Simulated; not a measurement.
# States layer by layer in V₂CF₂ MXene bilayer

The density of states of V₂CF₂ MXene bilayer, projected onto the atoms of each layer (r²SCAN-D4, 18 × 18 k-points in the plane). Symbols along the top name the layers, the dashed line is the Fermi level. The brightest or darkest 1 % of values share one colour.

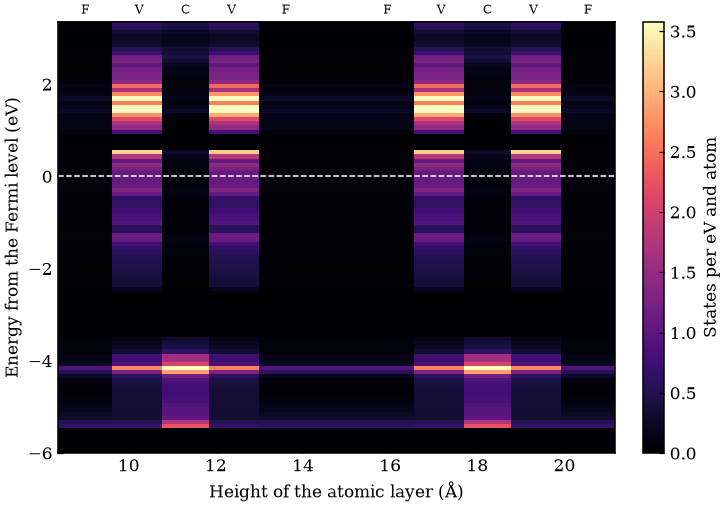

Within 1 eV of the Fermi level the V layers at 10.2, 12.4, 17.2 and 19.3 Å have the most states, 0.94 per eV and atom, and the F layers at 9.0, 13.6, 15.9 and 20.5 Å the fewest, 0.05. Only some of the empty bands were computed, so the map stops below the last of them and may lack states near its top. Whether such a sheet can be made isn't tested here.

Measured cost: 2.7 min on 8 threads of Intel Xeon Platinum 8559C (Emerald Rapids), shared host (SCF, bands and DOS, r2SCAN-D4, spin-polarised, V2CF2, 10 atoms, k-mesh 18×18×1, cutoff 500 eV).
